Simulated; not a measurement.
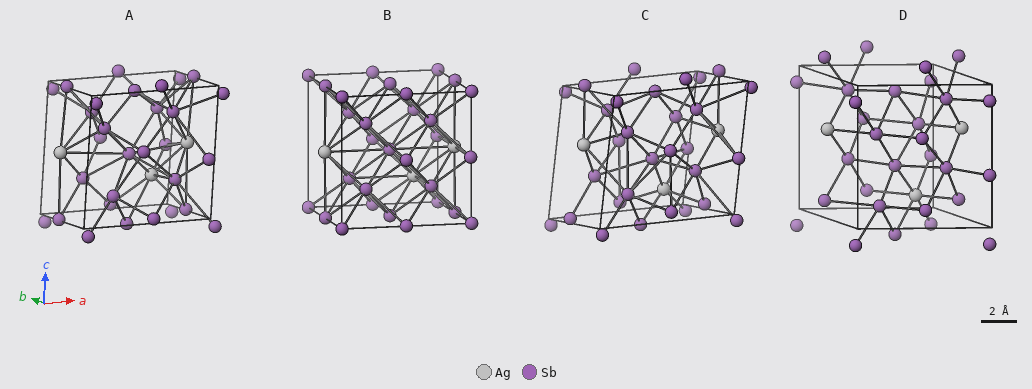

4 geometries from one relaxation of a crystal of AgSb7 (a generated structure, set up in P1) (coarse preliminary run), in shuffled order. The picture is a ball-and-stick view of the cell of the calculation, seen slightly off an axis.

Case: elements placed on the bcc lattice with like neighbours.

Theory: DFT PBE, scalar-relativistic, plane waves, PAW. Settings: plane-wave cutoff 420 eV; k-point mesh 2 × 2 × 2; occupations gaussian; smearing width 0.1 eV; mesh shifted by (0.5, 0.5, 0.5); no spin polarisation; cell and atoms relaxed; force threshold 0.04 eV/Å; at most 50 steps.

**Put them in the order of the run, from the start to the converged end.**

B, A, C, D. They are steps 0, 8, 14, 27, at +282 meV per atom, +186 meV per atom, +102 meV per atom relative to the last. Over 24 accepted moves (27 points after the start) the energy falls by 282 meV per atom. Largest force component: 0.24 eV/Å at the start, 0.019 eV/Å at the end. The pressure goes from −4.34 to 0.11 GPa. The line search rejected the trial step at point 21 of the run. At 2 points the geometry stayed and the basis and grid were re-selected for the new cell (energy shift of 6.3 meV per atom at most each time). The largest moves relative to the cell, 1.14 Å, are those of Sb atoms. By element the largest moves are Sb 1.14 Å, Ag 1.05 Å. The volume changes by +0.8 %, with a 7.695 → 7.722 Å (+0.4 %), b 7.695 → 7.723 Å (+0.4 %), c 7.695 → 8.351 Å (+8.5 %), γ 90.0° → 112.7°. Among the contacts that change: Sb–Sb 3.324 → 5.413 Å, Sb–Sb 3.310 → 5.397 Å, Ag–Sb 3.349 → 5.432 Å, Ag–Sb 3.369 → 5.432 Å. Bonds break, among them: Ag–Ag (3.33 → 5.19 Å), Ag–Sb (3.35 → 5.43 Å), Ag–Sb (3.37 → 5.43 Å), Sb–Sb (3.28 → 5.05 Å). Among the angles between lasting bonds that change: Ag–Sb–Sb 109.6° → 180.0°, Sb–Ag–Sb 110.3° → 180.0°, Sb–Sb–Sb 109.3° → 173.2°. Within 0.06 Å the space group is P-1 at the start and Cmcm at the end; at a tighter tolerance small leftover displacements or strains of the cell lower it. Cost: 6.6 min on 4 threads of Arm Neoverse V1, with other jobs on the host, peak memory 1.4 GiB.
